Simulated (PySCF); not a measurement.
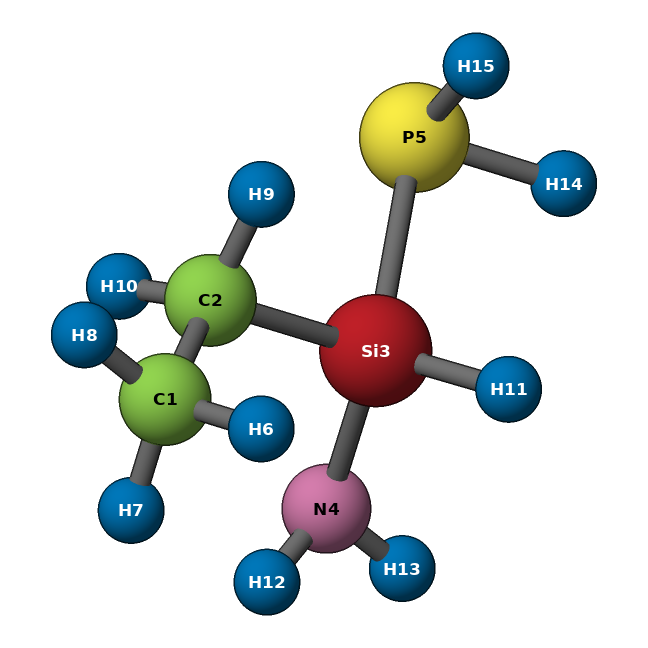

Geometry: a frame of a GFN2-xTB molecular-dynamics simulation, not a minimum. Method: GIAO PBE0/pcSseg-1 NMR shielding, non-relativistic, gas phase (PySCF 2.14.0). Principal shieldings σ11 ≤ σ22 ≤ σ33, span Ω = σ33 − σ11, skew κ = 3(σiso − σ22)/Ω.

Give the shielding tensors of the N atoms.

```
atom    σ11    σ22    σ33   σiso     Ω      κ
  N4  222.5  252.7  266.4  247.2  43.9  −0.38
```

Shieldings and span in ppm.

Timing: the PBE0/pcSseg-1 NMR shielding run behind this (15 atoms in its input) took 38 s on one thread (processor not recorded).
